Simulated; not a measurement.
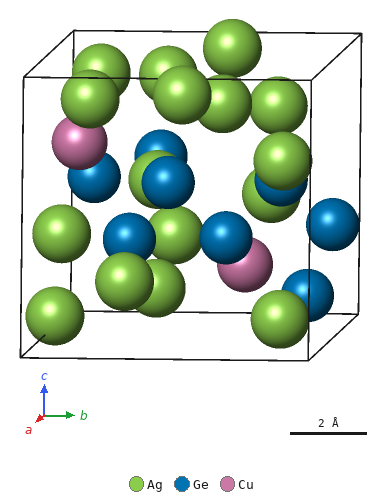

Starting frame of a dynamics run of an amorphous cell of composition CuAg₇Ge₄ (24 atoms in the cell). Style: spheres-only. Shown: the simulation cell, slightly off an axis.

Theory: DFT PBE, scalar-relativistic, plane waves, PAW.

The input:
```yaml
crystal:
  lattice:
    - [7.5279, 0.057881, -0.235454]
    - [0.057881, 7.816957, 0.082735]
    - [-0.235454, 0.082735, 7.517619]
  atoms:
    - { symbol: Ag, position: [0.0954532205, 0.1136025465, 0.8658872564] }
    - { symbol: Ag, position: [0.3460989728, 0.3904430803, 0.9028546779] }
    - { symbol: Ag, position: [0.0833006583, 0.7075838346, 0.4403139927] }
    - { symbol: Ag, position: [0.6206670127, 0.403616144, 0.189316015] }
    - { symbol: Ag, position: [0.6301064077, 0.6292803617, 0.8506483596] }
    - { symbol: Ag, position: [0.4314485982, 0.0201942413, 0.0547623786] }
    - { symbol: Ag, position: [0.6517585929, 0.0784400758, 0.3849434101] }
    - { symbol: Ag, position: [0.78219609, 0.8630681371, 0.1105330713] }
    - { symbol: Ag, position: [0.9986953148, 0.3586102432, 0.2755294409] }
    - { symbol: Ag, position: [0.8532084196, 0.8790138185, 0.6866968891] }
    - { symbol: Ag, position: [0.7171980103, 0.1834136117, 0.8773105515] }
    - { symbol: Ag, position: [0.2692513268, 0.7600347526, 0.7844211093] }
    - { symbol: Ag, position: [0.5518032986, 0.3932114608, 0.5651965862] }
    - { symbol: Ag, position: [0.0026025401, 0.5524216572, 0.9430277158] }
    - { symbol: Ge, position: [0.0400614522, 0.0837118036, 0.4871764911] }
    - { symbol: Ge, position: [0.183558564, 0.3396956088, 0.5865838932] }
    - { symbol: Ge, position: [0.1313942258, 0.844835448, 0.0865594392] }
    - { symbol: Ge, position: [0.3367198851, 0.2596274082, 0.3147650961] }
    - { symbol: Ge, position: [0.8876833104, 0.4872298465, 0.6116604256] }
    - { symbol: Ge, position: [0.3015347002, 0.9589934539, 0.3688124985] }
    - { symbol: Ge, position: [0.7259587625, 0.6625926107, 0.3892573169] }
    - { symbol: Ge, position: [0.5237436447, 0.816739718, 0.5637099093] }
    - { symbol: Cu, position: [0.3837111145, 0.6703746843, 0.2373995723] }
    - { symbol: Cu, position: [0.3934642638, 0.0926668452, 0.6689415781] }
  symmetry: { detect: false }
basis:
  ecutwfc: 320
kpoints:
  mp_grid: { grid: [1, 1, 1], shift: [0.25, 0.25, 0.25] }
hamiltonian:
  xc: pbe
scf:
  occupations: { method: fermi_dirac, width: 0.1543 }
  lower_state_search: "off"
  convergence: { dr2_threshold: 1.0e-06 }
output:
  forces: true
  stress: true
md:
  timestep: 3.0
  n_steps: 24
  ensemble: nvt_langevin
  friction: 0.03
  temperature: 1790.0
  initial_velocities: maxwell_boltzmann
  seed: 88755
```

Command:
```bash
dft run input.yaml --threads 2 --pin off --max-ram 5120MiB --backend cpu --events-out ev --progress --plain --runs-dir out
```

Question: Predict how the run goes.

Answer: The mean temperature in the second half is 1913 K (standard deviation 205 K). The potential energy still changes at the end, so equilibrium isn't shown. The potential energy in the second half lies on average 22.1 meV per atom above the first frame. The mean pressure there is 8.0 GPa. In the second half of the run the atoms are, in the root-mean-square, this far from where they began (common drift taken out): Cu 0.37 Å, Ge 0.37 Å, Ag 0.24 Å. The run lasts only 72 fs, too short to tell vibration from diffusion.

Along the run (each row but the first and the last is the mean over the interval that it begins):

| time (fs) | potential energy (meV/atom) | T (K) | p (GPa) |
| --- | --- | --- | --- |
| 0.0 | 0.0 | 1715 | 6.4 |
| 9.0 | 0.3 | 1730 | 6.3 |
| 18.0 | 3.1 | 1953 | 6.6 |
| 27.0 | -4.2 | 1781 | 6.4 |
| 36.0 | -5.1 | 1803 | 6.7 |
| 45.0 | 6.8 | 1695 | 7.2 |
| 54.0 | 22.5 | 2012 | 8.2 |
| 63.0 | 48.6 | 2143 | 9.3 |
| 72.0 | 68.7 | 1914 | 10.0 |

The paths of the atoms:

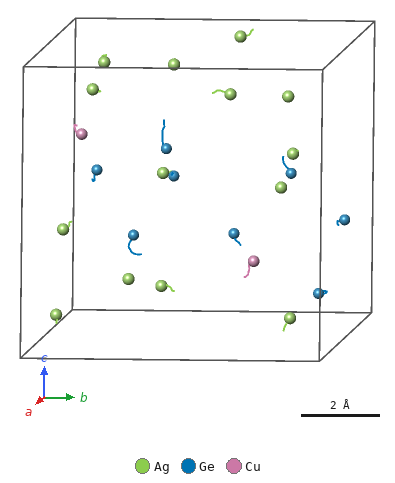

Limits of the set-up: the cutoff lies below the recommended one; the periodic images lie only 7.5 Å apart, so the values are limited by the cell's size.

The run took 2.6 min on 2 threads of Intel(R) Xeon(R) Platinum 8259CL CPU @ 2.50GHz (Skylake/Cascade Lake) (shared host), peak memory 0.89 GiB.
